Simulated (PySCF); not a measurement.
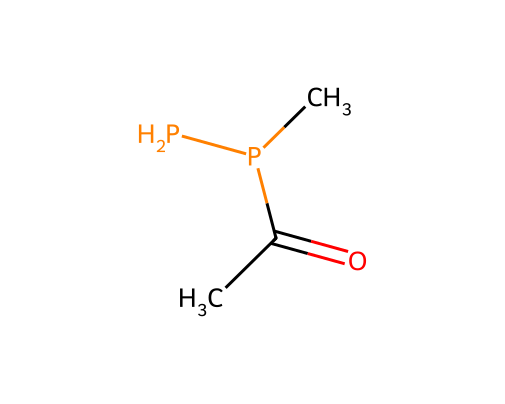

The computed structure is the end point of a GFN2-xTB optimisation. No frequency run is at hand to confirm it as a minimum. Method: ωB97X-D/def2-SVPD, gas phase (PySCF 2.14.0). Excitations: vertical, linear response.

Predict the main results.

The species is C₃H₈OP₂ (`CC(=O)P(C)P`).
- dipole moment: 2.18 D
- HOMO energy (Kohn–Sham orbital): −8.29 eV
- LUMO energy (Kohn–Sham orbital): 0.69 eV
- HOMO–LUMO gap: 8.98 eV
- mean static polarisability: 92.3 bohr³
- lowest vertical singlet excitation: 3.87 eV
- its oscillator strength: 0.006
- brightest of the 8 lowest singlets: 6.84 eV
- its oscillator strength: 0.10

The geometry is semi-empirical. Around P such bond lengths and angles can be off by a tenth of an ångström or more and by several degrees, and values that hang on the shape move with them.

Run time: the TDDFT wB97X-D/def2-SVPD run behind this (14 atoms in its input) took 34 s on one thread of Arm Neoverse V1, with a peak memory of 0.84 GiB. The host was shared with other jobs, which can slow a run.
